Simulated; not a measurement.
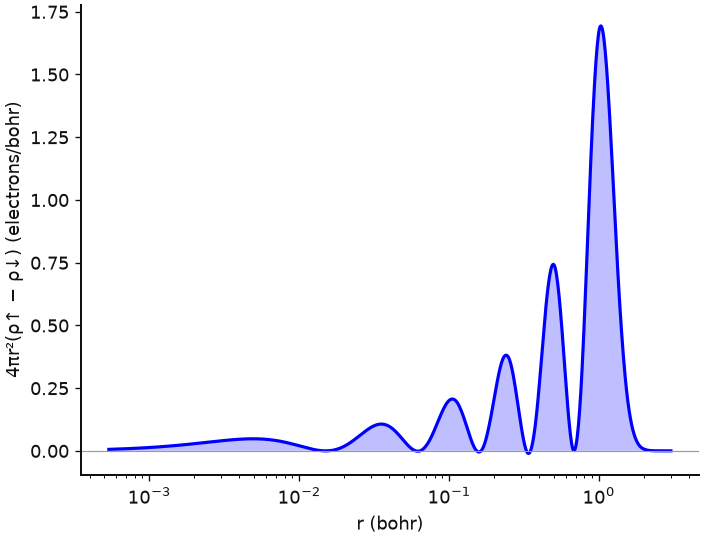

The Np³⁰⁺ ion; electrons: [Kr] 4d10 4f14 5s2 6s1 (high spin). Theory: scalar-relativistic Kohn-Sham, BLYP, spin-polarised, spherical densities, point nucleus (computed with the in-house radial solver).

The plot shows the radial spin density.

Describe it and give its main numbers.

The curve integrates to 1 unpaired electron, held by 6s (+1). Its largest value, 1.69 electrons/bohr, lies near r = 1.0 bohr. Regions of the opposite sign are negligible.

Time and hardware: the run behind this took 0.29 s on one thread (processor not recorded).
